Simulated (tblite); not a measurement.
## Polarizability calculation of CH₆AlB

The run: polarizability calculation of CH₆AlB, SMILES C[BH][AlH2]. Method and program: GFN1-xTB, R-SCC (tblite 0.8.0).

The geometry comes from this level: GFN2-xTB.

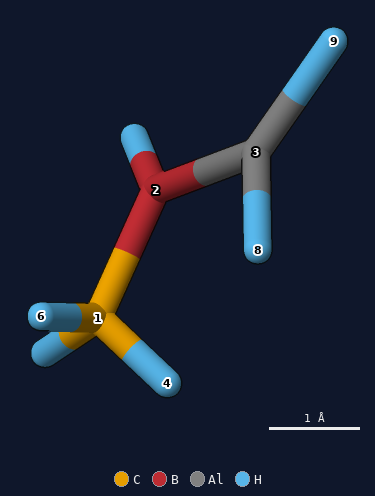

*The structure as given in the input (stick view, seen at a tilt; atoms are numbered from 1 in the order of the input). Sticks mark near contacts.*

Bond lengths as drawn: Al–B 2.09 Å, Al–H 1.57 Å, B–C 1.58 Å, B–H 1.18 Å and C–H 1.09 Å.

The input (script.py)
```python
import json
import numpy as np
from tblite.interface import Calculator
from tblite.library import ffi
from tblite.interface import symbols_to_numbers

symbols = list(map(str, np.loadtxt("molecule.xyz", skiprows=2, usecols=0, dtype=str, ndmin=1)))
numbers = np.array(symbols_to_numbers(symbols))
positions = np.loadtxt("molecule.xyz", skiprows=2, usecols=(1, 2, 3), ndmin=2) / 0.529177210903

def dipole(field):
    calc = Calculator("GFN1-xTB", numbers, positions, charge=0, uhf=0)
    calc.set("verbosity", 0)
    calc.set("accuracy", 0.01)
    calc.add("electric-field", ffi.new("double[3]", list(field)))
    return calc.singlepoint()

F = 0.001  # field step, atomic units
wfn = dipole([0.0, 0.0, 0.0])
alpha = np.array([(dipole(F * v).get('dipole') - dipole(-F * v).get('dipole')) / (2 * F) for v in np.eye(3)])
print(f"E = {wfn.get('energy'):.8f} Eh")
print("polarizability tensor (bohr^3)")
for row in alpha:
    print("".join(f"{v:12.4f}" for v in row))
w = np.linalg.eigvalsh((alpha + alpha.T) / 2)
print("principal values", np.round(w, 3), " isotropic %.3f" % w.mean())
out = {k: np.asarray(wfn.get(k)).tolist() for k in ("energy", "gradient", "charges", "dipole", "orbital-energies", "orbital-occupations")}
out.update(symbols=symbols, positions=(positions * 0.529177210903).tolist(), alpha=alpha.tolist())
json.dump(out, open("results.json", "w"))
```

File molecule.xyz
```
9

C     -0.728270     0.689400    -0.818940
B      0.747500     0.455200    -0.311470
Al     0.685160    -1.042510     1.142450
H     -1.170010    -0.258370    -1.143290
H     -0.870010     1.417990    -1.614750
H     -1.351110     0.990450     0.029480
H      1.608540     1.113930    -0.775930
H     -0.724600    -1.650220     1.481420
H      1.802800    -1.715870     2.011030
```

Hardware: 1 thread of Intel Xeon @ 2.70GHz, 189 GiB of memory available, shared host.

Launched with:
```bash
python script.py
```

Output
```
E = -7.98266306 Eh
polarizability tensor (bohr^3)
     41.2188     -2.7978      1.7341
     -2.7977     47.8815     -3.1281
      1.7340     -3.1281     48.6104
principal values [40.155 45.252 52.303]  isotropic 45.904
```

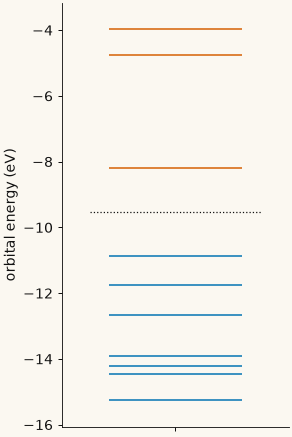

*Orbital energies near the frontier; the dotted line parts filled from empty levels, and levels within 0.02 eV of each other stand side by side.*

Highest filled −10.86 eV, lowest empty −8.19 eV, 2.67 eV apart.

Summary

```csv
quantity,value
outcome,converged
total energy,−7.982663 hartree
basis functions,29
largest force,0.971 eV/Å
HOMO,−10.86 eV
LUMO,−8.19 eV
dipole moment,2.11 D
peak memory,0.068 GiB
```

Run time: the tblite run behind this (9 atoms in its input) needed 0.35 s of wall time on one thread of Intel Xeon at 2.7 GHz. The machine was shared, so the time is rough.
